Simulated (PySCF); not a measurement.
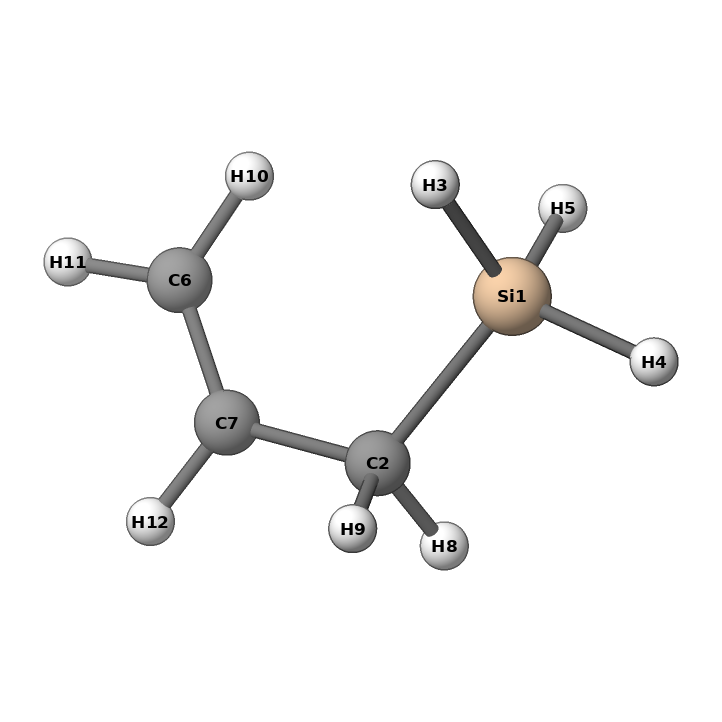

Numbered structure. The computed structure is the end point of a PBE0-D4/def2-TZVP optimisation. No frequency run is at hand to confirm it as a minimum.

What are the angles C2–Si1–H3, C2–Si1–H4, C2–Si1–H5, Si1–C2–C7, Si1–C2–H8, Si1–C2–H9, C7–C2–H8, C7–C2–H9, C7–C6–H10, C7–C6–H11, C2–C7–C6, C2–C7–H12, C6–C7–H12?

| angle | degrees |
| --- | --- |
| C2–Si1–H3 | 111.3 |
| C2–Si1–H4 | 108.5 |
| C2–Si1–H5 | 111.4 |
| Si1–C2–C7 | 117.2 |
| Si1–C2–H8 | 107.7 |
| Si1–C2–H9 | 107.7 |
| C7–C2–H8 | 109.5 |
| C7–C2–H9 | 109.5 |
| C7–C6–H10 | 122.3 |
| C7–C6–H11 | 121.2 |
| C2–C7–C6 | 126.4 |
| C2–C7–H12 | 115.5 |
| C6–C7–H12 | 118.1 |

Timing: the PBE0-D4/def2-TZVP run behind this (12 atoms in its input) took 8.3 min (wall time) on 4 threads of Arm Neoverse V2. The host was shared with other jobs, which can slow a run.
